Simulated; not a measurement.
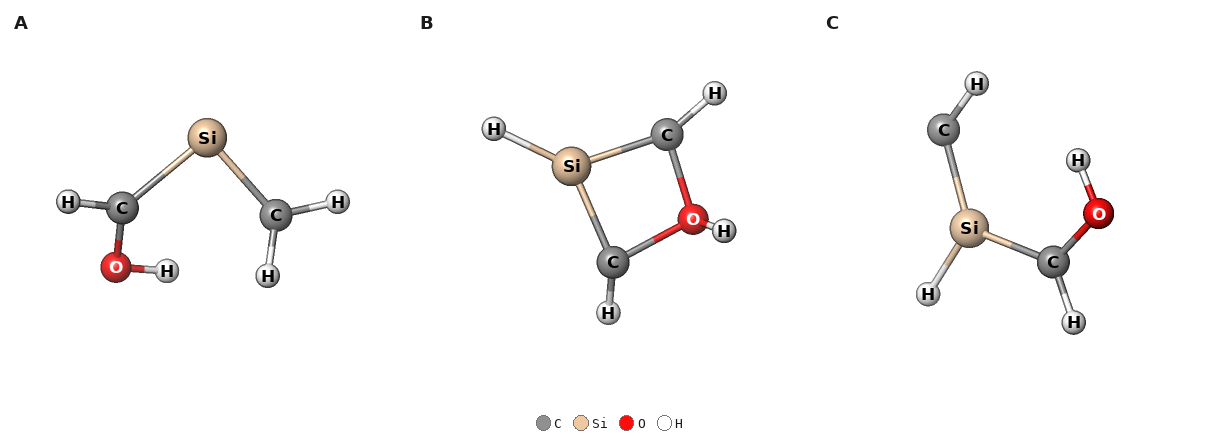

3 stationary structures of one formula. Geometries: PBE0-D4/def2-TZVP. Electronic energies: RHF-CCSD(T) (frozen core)/def2-TZVPP, without zero-point energy. No frequency run is at hand to confirm each as a minimum. Each is one conformer, not always the lowest.

**Rank them by energy, lowest first.**

A is lowest (C1); C lies 173.9 kJ/mol above it (Cs), B lies 256.1 kJ/mol above it.

Cost: 3 timed runs behind this (CCSD(T)/def2-TZVPP) needed 24 to 63 s of wall time each, on 2 threads of Arm Neoverse V2 or Intel Xeon 6975P-C. Shared hosts; development build.
